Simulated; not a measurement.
**What a change does: geometry relaxation on Mg$_{3}$Cd$_{2}$S$_{5}$**

System: Mg$_{3}$Cd$_{2}$S$_{5}$ (I4/mmm, 10 atoms in the cell).
Method of run 1: DFT PBE, scalar-relativistic, plane waves, PAW, no spin polarisation.

The structure was made by a generator, so it may or may not be a known phase. Text and figures count atoms from 1; the logs count them from 0 in places.

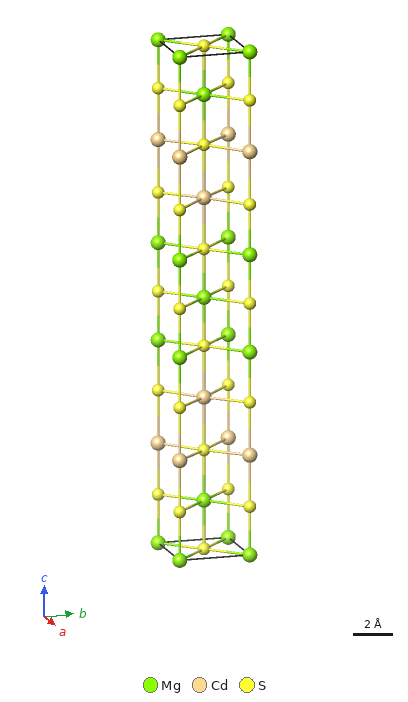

Fig. 1: The structure as given in the input (ball-and-stick view of the cell 2 times as large as that of the calculation, set on its symmetry axes, seen slightly off an axis). An atom can appear more than once, as a periodic image.

The input, run 1:
```yaml
crystal:
  lattice:
    - [-1.8903259, 1.8903259, 13.3942271]
    - [1.8903259, -1.8903259, 13.3942271]
    - [1.8903259, 1.8903259, -13.3942271]
  atoms:
    - { symbol: Mg, position: [0.596751, 0.596751, 0.0] }
    - { symbol: Mg, position: [0.403249, 0.403249, 0.0] }
    - { symbol: Mg, position: [0.0, 0.0, 0.0] }
    - { symbol: Cd, position: [0.198387, 0.198387, 0.0] }
    - { symbol: Cd, position: [0.801613, 0.801613, 0.0] }
    - { symbol: S, position: [0.696607, 0.696607, 0.0] }
    - { symbol: S, position: [0.303393, 0.303393, 0.0] }
    - { symbol: S, position: [0.90378, 0.90378, 0.0] }
    - { symbol: S, position: [0.5, 0.5, 0.0] }
    - { symbol: S, position: [0.09622, 0.09622, 0.0] }
basis:
  ecutwfc: 420
kpoints:
  mp_grid: { grid: [10, 10, 10] }
hamiltonian:
  xc: pbe
scf:
  occupations: { method: fixed }
output:
  forces: true
  stress: true
  eigenvalues: true
relax:
  adjacent_minimum: "off"
  f_tol: 0.001
  max_steps: 60
  cell: { stress_tol: 0.01 }
```

Command:
```bash
dft run input.yaml --threads 4 --pin off --max-ram 8192MiB --backend cpu --events-out ev --progress --plain --runs-dir out
```

Hardware: 4 threads of Arm Neoverse V2, 240 GiB of memory available, shared host.

Output, shortened to warnings, some set-up lines, iterations and results (run 1):
```
Basis set: ecut = 420 eV, 3729 PW (Γ), FFT grids on a1+a3, a2+a3, a3, exchange–correlation on 54×54×192 points (8 copies of the dense FFT grid, shifted against one another)
Symmetry: 16 space group operations
k-points: 102 of 1000
Initial density: superposition of atomic densities (neutral atoms: chi_scale 0, normalization atom), corrected by the library's trained network
[...]
SCF iter   1: F=—  HF=-26801.202438 eV  |F-HF|=—  |Δ(HF+E_count)|=         —  Δρ=1.41e-3  dr2=7.29e-2  ethr=1.77e-3  ⟨swp⟩=4.9  Hψ=18545  notcnv=0  defer=731
SCF iter   2: F=—  HF=-26801.192140 eV  |F-HF|=—  |Δ(HF+E_count)|=   1.03e-2  Δρ=9.35e-4  dr2=1.23e-2  ethr=7.29e-5  ⟨swp⟩=2.3  Hψ=7328  notcnv=0  defer=815
SCF iter   3: F=—  HF=-26801.189520 eV  |F-HF|=—  |Δ(HF+E_count)|=   2.62e-3  Δρ=4.89e-4  dr2=8.91e-4  ethr=1.23e-5  ⟨swp⟩=2.7  Hψ=6811  notcnv=0  defer=816
SCF iter   4: F=—  HF=-26801.189362 eV  |F-HF|=—  |Δ(HF+E_count)|=   1.58e-4  Δρ=1.23e-4  dr2=2.74e-5  ethr=8.91e-7  ⟨swp⟩=2.1  Hψ=8728  notcnv=0  defer=816
SCF iter   5: F=—  HF=-26801.189203 eV  |F-HF|=—  |Δ(HF+E_count)|=   1.59e-4  Δρ=4.69e-5  dr2=3.55e-6  ethr=2.74e-8  ⟨swp⟩=2.0  Hψ=10676  notcnv=0  defer=719
[... 19 lines ...]
SCF iter   4: F=—  HF=-26801.189219 eV  |F-HF|=—  |Δ(HF+E_count)|=   6.88e-8  Δρ=2.36e-7  dr2=5.97e-11  ethr=1.47e-12  ⟨swp⟩=2.0  Hψ=10583  notcnv=0  defer=760
SCF iter   5: F=—  HF=-26801.189219 eV  |F-HF|=—  |Δ(HF+E_count)|=  5.78e-10  Δρ=8.76e-8  dr2=5.59e-12  ethr=1.00e-12  ⟨swp⟩=1.0  Hψ=5687  notcnv=0  defer=760
SCF iter   6: F=-26801.189219 eV  HF=-26801.189219 eV  |F-HF|=7.28e-12  |Δ(HF+E_count)|=  5.09e-11  Δρ=4.10e-8  dr2=1.48e-12  ethr=1.00e-12  ⟨swp⟩=15.8  Hψ=35657  notcnv=0
SCF 4 converged in 6 iterations: F = -26801.189219 eV  dr2 = 1.48e-12
relax step   4: F+E_penalty+E_count = -26801.18921910 eV  Δ(F+E_penalty+E_count) = +3.294e-6 eV  max|allowed force component| = 2.397e-4 eV/Å  Δτ_max = 0.0000 Å  P = -0.001 …
basis re-selected at this cell: Δ(F+E_penalty+E_count) = +3.294e-6 eV, ΔP = +0.000 GPa vs the last step (what re-selecting the basis moved, of the pressure what is left beyond the Pulay correction that the steps carried, after the strain that the cell walked since its last selection, with what the …
SCF converged after 6 iterations
Free energy (F): -26801.189219 eV
Harris-Foulkes:  -26801.189219 eV  (|F-HF|=7.28e-12)
Internal energy: -26801.189219 eV  (E = F + TS)
E sigma→0 (E₀):  -26801.189219 eV
Fermi energy:    7.805847 eV
--- Per-component energies (eV) ---
  E_band       = -1926.555530
  E_kinetic    = 1776.520397
  E_local      = -13861.692336  (includes V_loc(G=0)·N_el)
  E_nonlocal   = 496.371221
  E_hartree    = 5927.574232
  E_xc         = -929.439085
  E_vxc        = -997.349448  (∫ρ·V_xc dr)
  E_paw        = -12048.985447  (= ΣΔE_a)
  E_vpaw       = -1195.553921  (= ΣTr[D̂ρ^β])
  E_aug_tail   = 0.000023  (compensation charges beyond the density's cutoff)
  E_ewald      = -8161.538224
  E_smearing   = -0.000000  (= −TS)
  E_closure    = -0.000000  (closes the sum)
  Σ components = -26801.189219   (vs F -26801.189219, Δ=0.00e0)
--- Forces (eV/Å), atoms counted from 1 ---
  atom   1  Mg     0.00000000    -0.00000000    -0.00017508
  atom   2  Mg     0.00000000    -0.00000000     0.00017508
  atom   3  Mg     0.00000000     0.00000000     0.00000000
  atom   4  Cd     0.00000000     0.00000000     0.00023972
  atom   5  Cd     0.00000000     0.00000000    -0.00023972
  atom   6  S      0.00000000     0.00000000    -0.00016222
  atom   7  S      0.00000000     0.00000000     0.00016222
  atom   8  S      0.00000000     0.00000000    -0.00001432
  atom   9  S     -0.00000000     0.00000000     0.00000000
  atom  10  S      0.00000000     0.00000000     0.00001432
  max |Σ_I F_I| component: 1.08e-19 eV/Å
--- Stress (GPa, compression-positive) ---
       -0.000684       0.000000       0.000000
        0.000000      -0.000684       0.000000
        0.000000       0.000000      -0.001660
  P = ⅓ Tr σ = -0.0010 GPa (-0.010 kbar)
--- Relaxed structure (3 steps of the walk, 3 accepted, 1 SCFs on fresh bases) ---
  F+E_penalty+E_count = -26801.18921910 eV   max|allowed force component| = 2.397e-4 eV/Å   (the final SCF, on the basis selected at the relaxed cell)
  cell:  # Å, volume = 191.4358 Å³
[...]
```

Run 2 used a changed input.

The two runs side by side:

```tsv
quantity	run 1	run 2
outcome	converged	converged
free energy per atom (eV)	−2680.1189	−2680.4838
gap on the mesh (eV)	1.04	1.06
pressure (GPa)	0.00	0.00
volume per atom (Å³)	19.14	18.37
largest force (eV/Å)	0.000	0.000
SCF iterations	21	35
irreducible k-points	102	102
wall time (shared host)	74 s	2 min
```

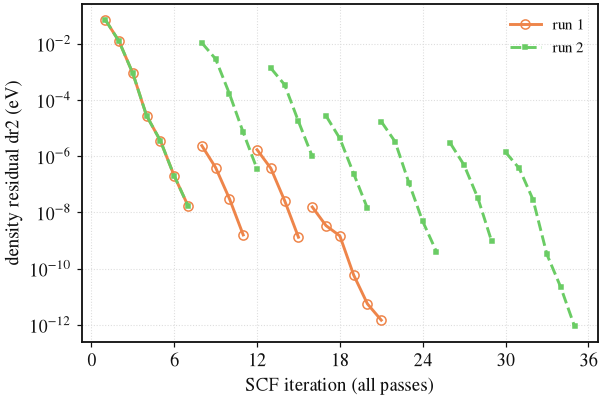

Fig. 2: Convergence of the two runs: density residual dr2 against the SCF iteration. A break in a curve parts two SCF passes. Run 1 takes 21 iterations in all, and run 2 takes 35.

Which change of the input explains these differences?

The change (lines with − go, lines with + come):
```diff
+  dispersion: d3bj
```

The total energies belong to different models, so their difference says nothing on which is more stable or more accurate. The volume per atom goes from 19.14 to 18.37 Å³. The SCF takes 35 iterations over all geometry steps against 21. On the same kind of shared host run 2 took about 1.6 times as long.

Output, shortened to warnings, some set-up lines, iterations and results (run 2):
```
Basis set: ecut = 420 eV, 3729 PW (Γ), FFT grids on a1+a3, a2+a3, a3, exchange–correlation on 54×54×192 points (8 copies of the dense FFT grid, shifted against one another)
Symmetry: 16 space group operations
k-points: 102 of 1000
Initial density: superposition of atomic densities (neutral atoms: chi_scale 0, normalization atom), corrected by the library's trained network
[...]
SCF iter   1: F=—  HF=-26804.774158 eV  |F-HF|=—  |Δ(HF+E_count)|=         —  Δρ=1.41e-3  dr2=7.29e-2  ethr=1.77e-3  ⟨swp⟩=4.9  Hψ=18545  notcnv=0  defer=731
SCF iter   2: F=—  HF=-26804.763860 eV  |F-HF|=—  |Δ(HF+E_count)|=   1.03e-2  Δρ=9.35e-4  dr2=1.23e-2  ethr=7.29e-5  ⟨swp⟩=2.3  Hψ=7328  notcnv=0  defer=815
SCF iter   3: F=—  HF=-26804.761240 eV  |F-HF|=—  |Δ(HF+E_count)|=   2.62e-3  Δρ=4.89e-4  dr2=8.91e-4  ethr=1.23e-5  ⟨swp⟩=2.7  Hψ=6811  notcnv=0  defer=816
SCF iter   4: F=—  HF=-26804.761082 eV  |F-HF|=—  |Δ(HF+E_count)|=   1.58e-4  Δρ=1.23e-4  dr2=2.74e-5  ethr=8.91e-7  ⟨swp⟩=2.1  Hψ=8728  notcnv=0  defer=816
SCF iter   5: F=—  HF=-26804.760923 eV  |F-HF|=—  |Δ(HF+E_count)|=   1.59e-4  Δρ=4.69e-5  dr2=3.55e-6  ethr=2.74e-8  ⟨swp⟩=2.0  Hψ=10676  notcnv=0  defer=719
[... 39 lines ...]
SCF iter   4: F=—  HF=-26804.837820 eV  |F-HF|=—  |Δ(HF+E_count)|=   2.25e-8  Δρ=7.17e-7  dr2=3.21e-10  ethr=2.81e-11  ⟨swp⟩=2.1  Hψ=7770  notcnv=0  defer=738
SCF iter   5: F=—  HF=-26804.837820 eV  |F-HF|=—  |Δ(HF+E_count)|=  3.46e-10  Δρ=1.36e-7  dr2=2.21e-11  ethr=1.00e-12  ⟨swp⟩=1.0  Hψ=5707  notcnv=0  defer=738
SCF iter   6: F=-26804.837820 eV  HF=-26804.837820 eV  |F-HF|=1.46e-11  |Δ(HF+E_count)|=  1.82e-11  Δρ=2.18e-8  dr2=8.91e-13  ethr=1.00e-12  ⟨swp⟩=15.5  Hψ=37011  notcnv=0
SCF 7 converged in 6 iterations: F = -26804.837820 eV  dr2 = 8.91e-13
relax step   7: F+E_penalty+E_count = -26804.83782012 eV  Δ(F+E_penalty+E_count) = +1.120e-3 eV  max|allowed force component| = 2.384e-4 eV/Å  Δτ_max = 0.0000 Å  P = +0.002 …
basis re-selected at this cell: Δ(F+E_penalty+E_count) = +1.120e-3 eV, ΔP = +0.002 GPa vs the last step (what re-selecting the basis moved, of the pressure what is left beyond the Pulay correction that the steps carried, after the strain that the cell walked since its last selection, with what the …
SCF converged after 6 iterations
Free energy (F): -26804.837820 eV
Harris-Foulkes:  -26804.837820 eV  (|F-HF|=1.46e-11)
Internal energy: -26804.837820 eV  (E = F + TS)
E sigma→0 (E₀):  -26804.837820 eV
Fermi energy:    8.401738 eV
--- Per-component energies (eV) ---
  E_band       = -1875.144539
  E_kinetic    = 1782.140879
  E_local      = -13720.472634  (includes V_loc(G=0)·N_el)
  E_nonlocal   = 496.576435
  E_hartree    = 5880.900526
  E_xc         = -932.035526
  E_vxc        = -1000.863489  (∫ρ·V_xc dr)
  E_paw        = -12048.519065  (= ΣΔE_a)
  E_vpaw       = -1194.326870  (= ΣTr[D̂ρ^β])
  E_aug_tail   = 0.000023  (compensation charges beyond the density's cutoff)
  E_ewald      = -8259.702686
  E_disp       = -3.725771  (pairwise vdW)
  E_smearing   = -0.000000  (= −TS)
  E_closure    = -0.000000  (closes the sum)
  Σ components = -26804.837820   (vs F -26804.837820, Δ=0.00e0)
--- Forces (eV/Å), atoms counted from 1 ---
  atom   1  Mg    -0.00000000     0.00000000    -0.00023844
  atom   2  Mg     0.00000000    -0.00000000     0.00023844
  atom   3  Mg     0.00000000    -0.00000000    -0.00000000
  atom   4  Cd    -0.00000000     0.00000000     0.00007749
  atom   5  Cd     0.00000000     0.00000000    -0.00007749
  atom   6  S     -0.00000000    -0.00000000    -0.00000551
  atom   7  S      0.00000000     0.00000000     0.00000551
  atom   8  S      0.00000000    -0.00000000    -0.00017766
  atom   9  S      0.00000000    -0.00000000     0.00000000
  atom  10  S     -0.00000000     0.00000000     0.00017766
  max |Σ_I F_I| component: 1.22e-19 eV/Å
--- Stress (GPa, compression-positive) ---
        0.002474      -0.000000       0.000000
       -0.000000       0.002474       0.000000
        0.000000      -0.000000       0.001303
  P = ⅓ Tr σ = 0.0021 GPa (0.021 kbar)
[...]
```
